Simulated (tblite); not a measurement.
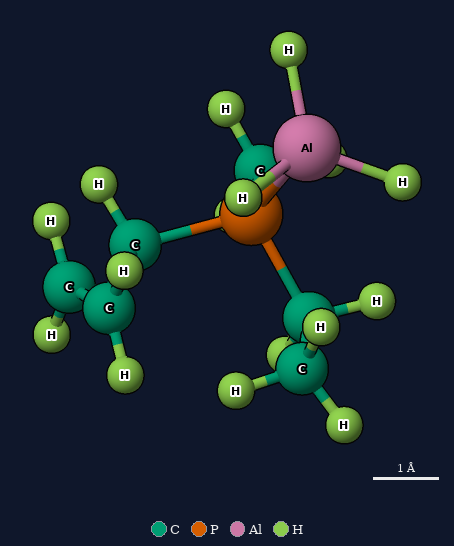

The structure as given in the input (ball-and-stick view, seen at a tilt). Sticks mark near contacts. Bond lengths as drawn: Al–H 1.57 to 1.58 Å, Al–P 2.49 Å, C–C 1.32 to 1.52 Å, C–H 1.08 to 1.09 Å and C–P 1.84 to 1.86 Å.

# Frequency calculation of C6H16AlP

System: C6H16AlP.
Method: GFN2-xTB harmonic vibrations, gas phase (tblite 0.8.0).

Input:
```
{"job": {"kind": "ir", "xc": "GFN2-xTB", "basis": "xTB"}, "charge": 0, "multiplicity": 1}
C      3.049338    -0.850872    -0.396242
C      1.848127    -0.697336    -0.926899
C      1.053474     0.557612    -0.844452
P     -0.250692     0.530632     0.477449
C      0.747207     0.207706     1.984498
Al    -2.022532     2.250255     0.176303
C     -1.098164    -1.086049     0.243632
C     -1.901092    -1.068238    -1.050791
H      3.590290    -1.778614    -0.470476
H      3.548686    -0.046676     0.118900
H      1.381099    -1.521649    -1.449186
H      1.691871     1.414686    -0.612080
H      0.530752     0.765118    -1.781959
H      1.410332    -0.643979     1.834093
H      0.074623     0.012924     2.817865
H      1.336089     1.094850     2.212824
H     -1.931067     2.305418    -1.397198
H     -1.396742     3.427191     0.999921
H     -3.197800     1.421400     0.820523
H     -1.778298    -1.190863     1.094676
H     -0.382899    -1.912922     0.271752
H     -2.533103    -0.177537    -1.071379
H     -2.535736    -1.949189    -1.125572
H     -1.245500    -1.044103    -1.918647
```

The first line tells a small driver script what to run in tblite; the rest is the geometry in Å.

Run on 1 CPU thread, shared host.

Launch command:
```bash
OMP_NUM_THREADS=1 python <driver script> task.json out
```

The program's output:
```
mode    cm-1     km/mol
  1      29.3      1.48
  2      45.2      0.95
  3      75.9      0.09
  4      84.2      0.07
  5     108.2      0.22
  6     158.5      0.49
  7     162.6      0.07
  8     174.8      0.06
  9     191.4      1.12
 10     220.9      0.02
 11     232.2      0.12
 12     243.1      0.05
 13     315.5      1.31
 14     365.2      1.90
 15     380.7      2.60
 16     403.5      5.48
 17     414.2      0.88
 18     595.1     14.33
 19     687.6     10.97
 20     727.0    771.98
 21     739.2    144.41
 22     744.1     34.93
 23     753.3    252.30
 24     760.1    412.78
 25     764.3      9.26
 26     804.4     34.46
 27     873.4     33.40
 28     878.9     21.31
 29     895.4     13.70
 30     954.8     24.54
 31     980.6      3.61
 32    1013.0      2.24
 33    1023.9     11.79
 34    1047.7     18.07
 35    1072.7      5.75
 36    1169.1     27.15
 37    1193.4      8.64
 38    1210.0      2.12
 39    1248.7      1.52
 40    1291.1      4.52
 41    1310.3      4.37
 42    1400.4      5.72
 43    1403.8      4.26
 44    1426.1      3.23
 45    1429.4      2.86
 46    1435.8      2.77
 47    1440.3      5.95
 48    1473.8      3.53
 49    1490.0      2.90
 50    1632.5    207.26
 51    1639.6    340.99
 52    1684.8    350.18
 53    1699.3     18.91
 54    2931.6     16.78
 55    2940.9      8.62
 56    2943.9     10.56
 57    2950.6     13.15
 58    2977.1     18.76
 59    2983.7      5.26
 60    3005.7      6.44
 61    3011.3      5.58
 62    3024.2     35.33
 63    3032.0     20.25
 64    3059.9     24.41
 65    3101.4     16.45
 66    3129.7     41.02
```

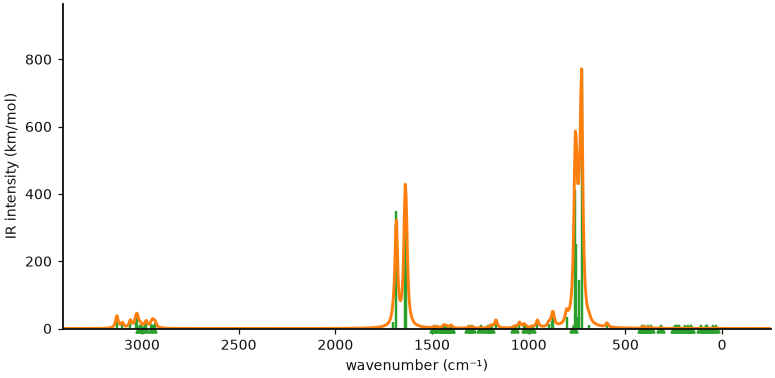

Harmonic infrared spectrum, unscaled: sticks (degenerate modes added up, dark ones marked on the axis) with a Lorentzian envelope of 16 cm⁻¹ full width, scaled to the tallest stick. 66 modes from 29 to 3130 cm⁻¹, none imaginary. The strongest line is at 727 cm⁻¹ (772 km/mol).

Summary:

| quantity | value |
| --- | --- |
| outcome | converged |
| total energy | −668.8982 eV |
| zero-point energy | 119.4990 kcal/mol |
| peak memory | 0.18 GiB |
